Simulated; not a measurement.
# One Cr layer on Cu(001): magnetic order against temperature

One layer of Cr on Cu(001), with two substrate layers in the cell. Classical Heisenberg spins (768 of them), simulated by Monte Carlo with exchange couplings computed with PBE.

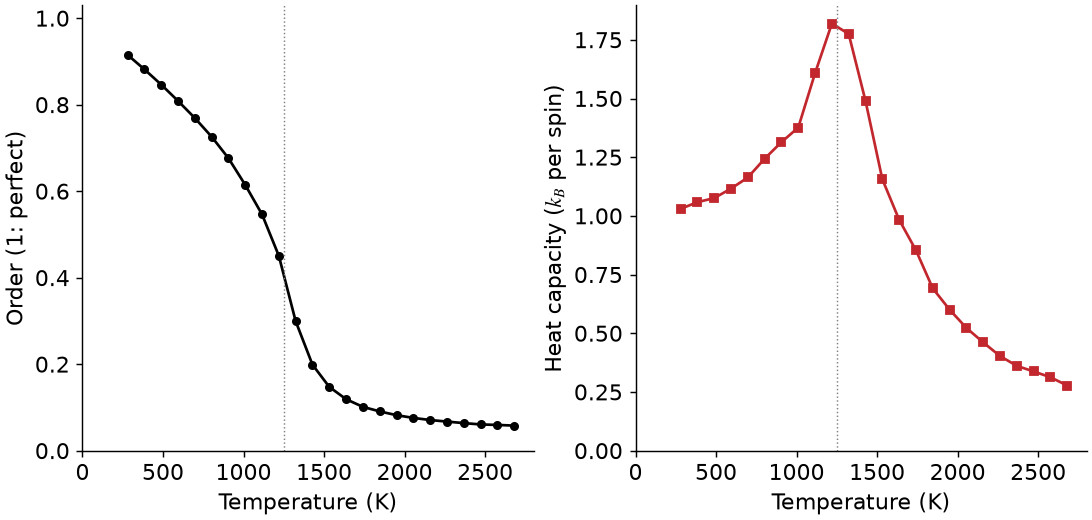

The heat capacity peaks near 1249 K, where the antiferromagnetic order breaks down; the grid of temperatures makes this uncertain by some 104 K. Mean-field theory with the same couplings puts the transition at 2312 K, about 90 % higher, because it leaves out the fluctuations of neighbouring spins. Couplings and temperature belong to the order that was computed; the real material may order differently. Above the peak a little order remains because the simulated piece of crystal is finite, and the scatter of the points is statistical. Towards low temperature the heat capacity tends to one k_B per spin, not to zero: the spins are classical vectors. In a single layer without magnetic anisotropy thermal spin waves destroy long-range order at any temperature above zero, so this crossover belongs to the finite simulation cell.

This is a model film: the layers stand at the distances of touching spheres on the lattice of the substrate and weren't relaxed.

The run (SCF, exchange couplings and bands, from a saved state, PBE, spin-polarised, CrCu2, 6 atoms, k-mesh 7×14×1, cutoff 420 eV) took 6.7 min on 4 threads of Arm Neoverse V1, shared host. The earlier runs whose files it reads are not counted.
